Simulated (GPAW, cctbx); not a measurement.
# Structure factors of diamond by PBE, LDA, RPBE, revPBE, SCAN and r²SCAN

C in the cubic space group Fd3̄m; a = 3.567 Å. The same cell was run with PBE, LDA, RPBE, revPBE, SCAN and r²SCAN in GPAW, and the bars show how far three structure factors of the conventional cell lie from those by PBE. Core electrons are frozen as in free atoms, for SCAN and r²SCAN as in those by PBE.

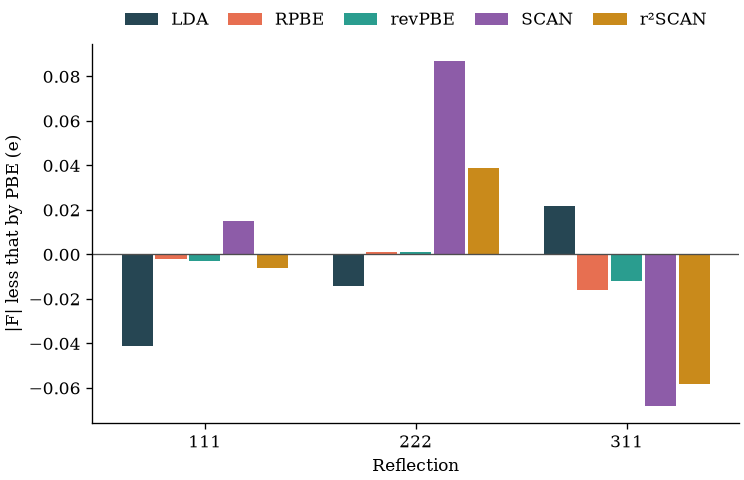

| functional | F(111) (e) | F(222) (e) | F(311) (e) |
| --- | --- | --- | --- |
| PBE | 18.611 | 0.908 | 9.599 |
| LDA | 18.570 | 0.894 | 9.621 |
| RPBE | 18.609 | 0.909 | 9.583 |
| revPBE | 18.608 | 0.909 | 9.587 |
| SCAN | 18.626 | 0.995 | 9.531 |
| r²SCAN | 18.605 | 0.947 | 9.541 |

The largest difference is 0.087 e, by SCAN on 222. For comparison, bonding itself changes |F| of 222 by 0.908 e with PBE, so the choice of functional is a small correction to it.

Values given without a source come from calculations.

Wall times of the underlying runs (C), on shared hosts:

| program | run | level | atoms | k-mesh | cutoff | hardware | runs | wall time |
| --- | --- | --- | --- | --- | --- | --- | --- | --- |
| GPAW | SCF and density | PBE | 2 | 13×13×13 | 700 eV | 4 MPI ranks of Arm Neoverse V1 | 1 | 4.8 s |
| GPAW | SCF and density | LDA | 2 | 13×13×13 | 700 eV | 4 MPI ranks of Arm Neoverse V1 | 1 | 4.6 s |
| GPAW | SCF and density | RPBE | 2 | 13×13×13 | 700 eV | 4 MPI ranks of Arm Neoverse V1 | 1 | 4.7 s |
| GPAW | SCF and density | revPBE | 2 | 13×13×13 | 700 eV | 4 MPI ranks of Arm Neoverse V1 | 1 | 4.7 s |
| cctbx | structure factors | – | – | – | – | 1 thread of Arm Neoverse V1 | 3 | 0.22 to 0.23 s each |
| GPAW | SCF and density | SCAN | 2 | 13×13×13 | 700 eV | 4 MPI ranks of Arm Neoverse V1 | 1 | 7 s |
| GPAW | SCF and density | r2SCAN | 2 | 13×13×13 | 700 eV | 4 MPI ranks of Arm Neoverse V1 | 1 | 7 s |

Each time is that of one step. Some steps read the files of earlier runs, which need not all be listed here.
